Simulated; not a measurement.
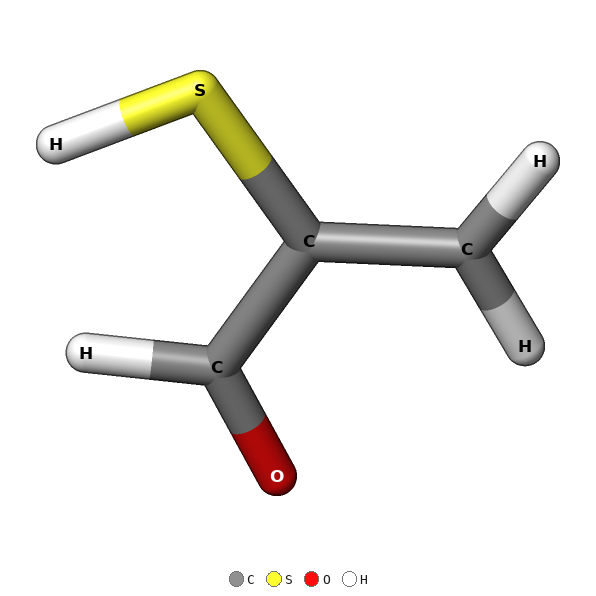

The picture shows the input geometry.

Input:

```yaml
crystal:
  periodic: [false, false, false]
  atoms:
    - {symbol: C, position_ang: [0.245174, 0.944829, 1.066564]}
    - {symbol: C, position_ang: [0.252911, -0.044415, 0.173234]}
    - {symbol: S, position_ang: [1.495777, -1.280419, 0.124391]}
    - {symbol: C, position_ang: [-0.837136, -0.122897, -0.842937]}
    - {symbol: O, position_ang: [-1.744820, 0.655836, -0.914919]}
    - {symbol: H, position_ang: [1.007639, 1.054639, 1.827186]}
    - {symbol: H, position_ang: [-0.560001, 1.668507, 1.027507]}
    - {symbol: H, position_ang: [0.987251, -1.949700, -0.923503]}
    - {symbol: H, position_ang: [-0.758293, -0.972678, -1.554623]}
basis:
  gaussian: {orbitals: "6-31G*"}
hamiltonian: {xc: {name: r2SCAN}}
md: {timestep: 1 fs, n_steps: 20, ensemble: nve, temperature: 700, initial_velocities: maxwell_boltzmann, seed: 536}
```

It was started with:

```sh
dft run in.yaml --threads 2 --pin off --events-out ev --progress --plain --max-ram 4352MiB
```

Output (its end):

```
mean field -16052.74339463 eV, -589.9274388125 hartree, gradient 1.3e-5 eV, S^2 0.000000; 1 other end points of the search recorded, 0 dependent functions left out
the calculation of the forces begins
reference -16052.74340126 eV, -589.9274390562 hartree; 23, 23 occupied and 64, 64 virtual orbitals, 1014 factors
md step    20: t =    20.00 fs  T =   319.9 K  F+E_penalty+E_count = -16052.74339463 eV  E_kin = 0.289428 eV  conserved = -16052.45396642 eV  (53 SCF iters)
Total energy: -16052.74340126 eV, -589.9274390562 hartree
Atom 0 at     0.126503     1.059620     1.067347 Å, force    -0.401245    -0.615141    -0.111442 eV/Å
Atom 1 at     0.221746    -0.039716     0.292459 Å, force     1.020902    -0.677108    -0.762086 eV/Å
Atom 2 at     1.542758    -1.334816     0.055031 Å, force    -1.668806     0.772295     0.306548 eV/Å
Atom 3 at    -0.818533    -0.147923    -0.788672 Å, force    -0.215153     0.022338    -0.443857 eV/Å
Atom 4 at    -1.684716     0.686150    -0.920737 Å, force    -0.405569    -0.027829    -0.199933 eV/Å
Atom 5 at     0.697195     1.395109     1.910845 Å, force     0.740721    -0.240405     0.203956 eV/Å
Atom 6 at    -0.763285     1.646004     0.858035 Å, force    -0.056391     0.145650    -0.054656 eV/Å
Atom 7 at     0.623845    -2.105436    -0.639203 Å, force     0.807168     0.242974     0.387418 eV/Å
Atom 8 at    -0.765650    -1.011520    -1.531319 Å, force     0.178375     0.377226     0.674053 eV/Å
Dipole moment:     0.106858    -0.161155     0.094412 e Å
```

Self-consistency was reached.

Time and hardware: the run behind this (9 atoms in its input) took 31 s (wall time) on 2 threads of Intel Xeon 6975P-C. The host was shared, so the time is rough. The program was a development build.
